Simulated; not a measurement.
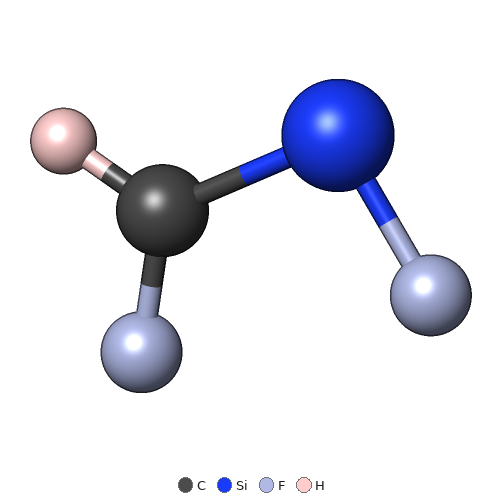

A ball-and-stick model of a molecule.

State: neutral, doublet. Computed geometry: PBE-D4/def2-SVP optimisation. No frequency run is at hand to confirm it as a minimum.

Q: Give the formula.

A: CHF2Si, 5 atoms: 1 carbon, 1 hydrogen, 2 fluorine and 1 silicon.

Q: Which point group does it belong to?

A: Cs.

Q: How many bonds of each kind are drawn?

A: 1 C–Si, 1 F–Si, 1 C–F, 1 C–H. Sticks follow a distance rule.

Q: How many sets of symmetry-equivalent atoms are there?

A: 5: 1 C, 1 Si, 1 F, 1 F, 1 H.

Run time: the calculation behind this (5 atoms in its input) took 48 s of wall time on 2 threads of Arm Neoverse V2. The host was shared, and the program was a development build.
